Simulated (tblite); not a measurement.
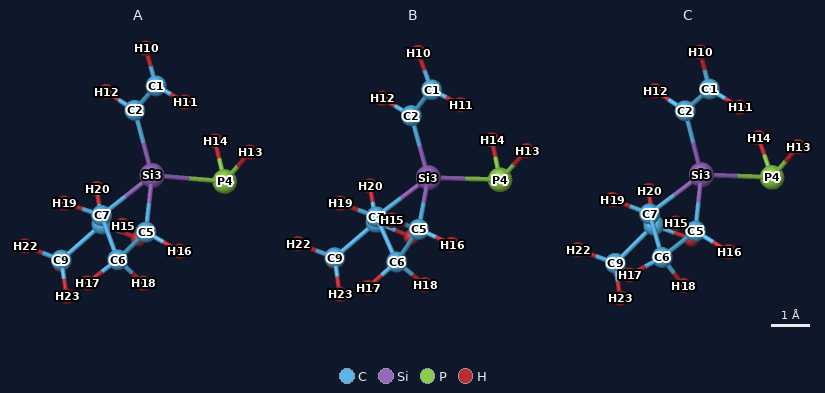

3 geometries from one relaxation of C$_{7}$H$_{15}$PSi, in shuffled order. Style: ball-and-stick. Shown from a free direction.

Method: tblite 0.8.0, GFN2-xTB geometry optimisation, gas phase. 

Question: Put them in the order of the run, from the start to the converged end.

Answer: B, A, C. They are steps 0, 39, 111, at +0.457 eV, +0.018 eV relative to the last. Over 111 geometry steps the energy falls by 0.457 eV. The largest move after the best rigid fit is that of an H atom, 0.52 Å. Largest moves by element: H 0.52 Å, C 0.29 Å, P 0.20 Å, Si 0.09 Å. Some distances before and after: C–Si 1.801 → 1.894 Å, P–Si 2.186 → 2.258 Å, H–P 1.422 → 1.384 Å, C–C 1.579 → 1.542 Å. Bond angles that change, for instance: C–C–C 95.7° → 100.9°, P–Si–C 116.0° → 111.2°, C–C–H 114.4° → 110.1°. Cost: 4.2 s on 1 thread of Intel(R) Xeon(R) Processor @ 2.50GHz (shared host).
